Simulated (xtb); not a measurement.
# GFN0-xTB run of CH7BGeO2 (SMILES BOC[O][GeH3])

Aim: the vertical singlet–triplet gap of CH7BGeO2 at GFN0-xTB, from 2 runs. 

The calculation is run with xtb 6.7.1.

16 further runs of the same task are left out: 16 set aside as unsound or not needed.

### Step 1. The structure to begin with

CH7BGeO2: 12 atoms, total charge 0, spin state singlet. SMILES: `BOC[O][GeH3]`. Geometry: a GFN2-xTB relaxation, a rough one for these elements and not checked as a minimum. This is one conformer, not always the lowest.

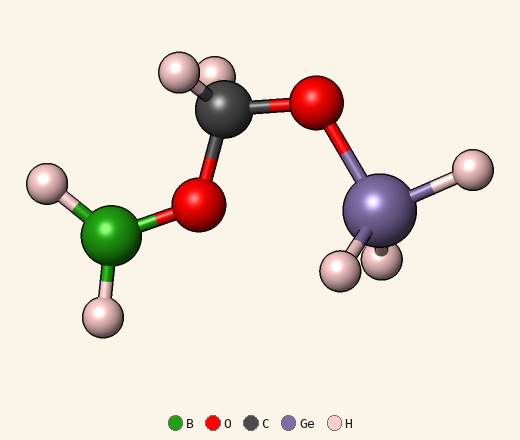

The structure, seen from a chosen angle (boron green, oxygen red, carbon dark grey, germanium purple, hydrogen pink).

### Step 2. Energy and forces at GFN0-xTB

Input file coord:

```
$coord angs
    -1.4899200     1.2511100     0.7765300  B
    -0.5664000     0.4964700     0.1956300  O
     0.8223200     0.7090400     0.3090800  C
     1.4830600    -0.4001700    -0.1590000  O
     0.4761300    -1.6648100    -0.9112400  Ge
    -1.1994500     2.1732000     1.4488900  H
    -2.5967900     0.9352000     0.5735100  H
     1.0984800     1.5932400    -0.2864400  H
     1.0955900     0.8924000     1.3584800  H
    -0.4445300    -2.2826800     0.0960700  H
     1.5807100    -2.5886100    -1.3068400  H
    -0.2592100    -1.1144100    -2.0946700  H
$end
```

Started as:

```console
xtb coord -u 0 --gfn 0 --grad > out.txt
```

Log:

```text
* xtb version 6.7.1
[...]
          :  # basis functions                  40          :
[...]
          :  # electrons                        30          :
[...]
 Zeroth order Hamiltonian       ...        0 min,  0.000 sec ( 11.957%)
[...]
         ::                     SUMMARY                     ::
         :::::::::::::::::::::::::::::::::::::::::::::::::::::
         :: total energy             -15.976252563220 Eh    ::
         :: gradient norm              0.037100147554 Eh/a0 ::
         :: HOMO-LUMO gap              5.192930441454 eV    ::
         ::.................................................::
         :: H0 energy                -15.937224253232 Eh    ::
         :: repulsion energy           0.130990937024 Eh    ::
         :: electrostat energy        -0.136339873470 Eh    ::
         :: -> Gsolv                   0.000000000000 Eh    ::
         ::    -> Gsasa                0.000000000000 Eh    ::
         ::    -> Gshift               0.000000000000 Eh    ::
         :: dispersion energy         -0.002947071262 Eh    ::
         :: short-range corr.         -0.030732302281 Eh    ::
         :: add. restraining           0.000000000000 Eh    ::
         :: total charge               0.000000000000 e     ::
         :::::::::::::::::::::::::::::::::::::::::::::::::::::
[...]
        15        2.0000           -0.4100809             -11.1589 (HOMO)
        16                         -0.2192442              -5.9659 (LUMO)
[...]
     #   Z          covCN         q      C6AA      α(0)
     1   5 B        2.682    -0.039    37.963    10.081
     2   8 O        1.680    -0.417    20.998     6.199
     3   6 C        3.704     0.392    16.897     5.945
     4   8 O        1.631    -0.551    23.857     6.606
     5  32 Ge       3.773     0.702   172.298    23.406
     6   1 H        0.936     0.073     2.052     2.240
     7   1 H        0.939     0.095     1.827     2.113
     8   1 H        0.923     0.018     2.763     2.600
     9   1 H        0.923     0.018     2.767     2.601
    10   1 H        0.938    -0.095     5.391     3.630
    11   1 H        0.939    -0.099     5.504     3.668
    12   1 H        0.938    -0.097     5.463     3.654
[...]
     #   Z sym  total        # sym  WBO       # sym  WBO       # sym  WBO
 ---------------------------------------------------------------------------
     1   5 B    3.061 --     2 O    1.251     7 H    0.885     6 H    0.884
     2   8 O    2.418 --     1 B    1.251     3 C    0.953     5 Ge   0.127
     3   6 C    3.927 --     4 O    1.007     9 H    0.963     8 H    0.962
                             2 O    0.953
     4   8 O    2.184 --     3 C    1.007     5 Ge   0.996
     5  32 Ge   3.866 --     4 O    0.996    11 H    0.900    12 H    0.899
                            10 H    0.899     2 O    0.127
     6   1 H    0.887 --     1 B    0.884
     7   1 H    0.901 --     1 B    0.885
     8   1 H    1.011 --     3 C    0.962
     9   1 H    1.008 --     3 C    0.963
    10   1 H    0.976 --     5 Ge   0.899
    11   1 H    0.969 --     5 Ge   0.900
[...]
          | TOTAL ENERGY              -15.976252563220 Eh   |
          | GRADIENT NORM               0.037100147554 Eh/α |
          | HOMO-LUMO GAP               5.192930441454 eV   |
           -------------------------------------------------
[...]
```

Standard error:

```text
normal termination of xtb
```

Run time: 0.034 s. Hardware: 1 thread of Intel Xeon Platinum 8488C (Sapphire Rapids), shared host.

### Step 3. The triplet, same level

Input file xtb.inp:

```
$chrg 0
$spin 2
$end
```

Input file start.xyz:

```xyz
12
start
B     -1.48992     1.25111     0.77653
O     -0.56640     0.49647     0.19563
C      0.82232     0.70904     0.30908
O      1.48306    -0.40017    -0.15900
Ge     0.47613    -1.66481    -0.91124
H     -1.19945     2.17320     1.44889
H     -2.59679     0.93520     0.57351
H      1.09848     1.59324    -0.28644
H      1.09559     0.89240     1.35848
H     -0.44453    -2.28268     0.09607
H      1.58071    -2.58861    -1.30684
H     -0.25921    -1.11441    -2.09467
```

Started as:

```console
xtb start.xyz --grad --gfn 0 -I xtb.inp --parallel 1 > start.out 2> xtb.err
```

Log:

```text
* xtb version 6.7.1
[...]
          :  # basis functions                  40          :
[...]
          :  # electrons                        30          :
[...]
 Zeroth order Hamiltonian       ...        0 min,  0.000 sec ( 10.534%)
[...]
         ::                     SUMMARY                     ::
         :::::::::::::::::::::::::::::::::::::::::::::::::::::
         :: total energy             -15.785415882152 Eh    ::
         :: gradient norm              0.132884220041 Eh/a0 ::
         :: HOMO-LUMO gap              1.482317162308 eV    ::
         ::.................................................::
         :: H0 energy                -15.746387572164 Eh    ::
         :: repulsion energy           0.130990937024 Eh    ::
         :: electrostat energy        -0.136339873470 Eh    ::
         :: -> Gsolv                   0.000000000000 Eh    ::
         ::    -> Gsasa                0.000000000000 Eh    ::
         ::    -> Gshift               0.000000000000 Eh    ::
         :: dispersion energy         -0.002947071262 Eh    ::
         :: short-range corr.         -0.030732302281 Eh    ::
         :: add. restraining           0.000000000000 Eh    ::
         :: total charge               0.000000000000 e     ::
         :::::::::::::::::::::::::::::::::::::::::::::::::::::
[...]
        16        1.0000           -0.2192442              -5.9659 (HOMO)
        17                         -0.1647701              -4.4836 (LUMO)
[...]
     #   Z          covCN         q      C6AA      α(0)
     1   5 B        2.682    -0.039    37.963    10.081
     2   8 O        1.680    -0.417    20.998     6.199
     3   6 C        3.704     0.392    16.897     5.945
     4   8 O        1.631    -0.551    23.857     6.606
     5  32 Ge       3.773     0.702   172.298    23.406
     6   1 H        0.936     0.073     2.052     2.240
     7   1 H        0.939     0.095     1.827     2.113
     8   1 H        0.923     0.018     2.763     2.600
     9   1 H        0.923     0.018     2.767     2.601
    10   1 H        0.938    -0.095     5.391     3.630
    11   1 H        0.939    -0.099     5.504     3.668
    12   1 H        0.938    -0.097     5.463     3.654
[...]
     #   Z sym  total        # sym  WBO       # sym  WBO       # sym  WBO
 ---------------------------------------------------------------------------
     1   5 B    2.804 --     2 O    0.962     7 H    0.885     6 H    0.884
     2   8 O    2.386 --     3 C    0.992     1 B    0.962     4 O    0.226
                             5 Ge   0.137
     3   6 C    3.922 --     4 O    1.108     2 O    0.992     9 H    0.889
                             8 H    0.878
     4   8 O    2.518 --     3 C    1.108     5 Ge   0.929     2 O    0.226
     5  32 Ge   3.816 --     4 O    0.929    11 H    0.900    10 H    0.896
                            12 H    0.895     2 O    0.137
     6   1 H    0.887 --     1 B    0.884
     7   1 H    0.901 --     1 B    0.885
     8   1 H    0.996 --     3 C    0.878
     9   1 H    0.996 --     3 C    0.889
    10   1 H    0.979 --     5 Ge   0.896
[...]
          | TOTAL ENERGY              -15.785415882152 Eh   |
          | GRADIENT NORM               0.132884220041 Eh/α |
          | HOMO-LUMO GAP               1.482317162308 eV   |
           -------------------------------------------------
[...]
```

Standard error:

```text
normal termination of xtb
```

Run time: 0.03 s. Hardware: 1 thread of Intel Xeon Platinum 8488C (Sapphire Rapids), shared host.

### Step 4. Results

At GFN0-xTB:

```
                                        quantity         value
                           singlet: total energy  -15.97625 Eh
                          singlet: dipole moment        0.64 D
                            singlet: HOMO energy     -11.16 eV
                            singlet: LUMO energy      -5.97 eV
                          singlet: HOMO–LUMO gap       5.19 eV
                      singlet: dispersion energy  -7.74 kJ/mol
               singlet: largest force on an atom    0.991 eV/Å
         singlet: mean polarisability (D4 model)    72.7 bohr³
                           triplet: total energy  -15.78542 Eh
                          triplet: dipole moment       12.19 D
            triplet: HOMO energy (partly filled)      -5.97 eV
                            triplet: LUMO energy      -4.48 eV
                      triplet: dispersion energy  -7.74 kJ/mol
               triplet: largest force on an atom    4.957 eV/Å
         triplet: mean polarisability (D4 model)    72.7 bohr³
vertical energy of the triplet above the singlet      5.193 eV
```

In words: The method runs without spin polarisation, so open shells lack the exchange term that lowers high spin: such gaps come out too high and can have the wrong sign. The largest force (singlet) is 0.99 eV/Å: the shape isn't a stationary point for this species at this level. At this shape the triplet lies 5.19 eV (120 kcal/mol) above the singlet.
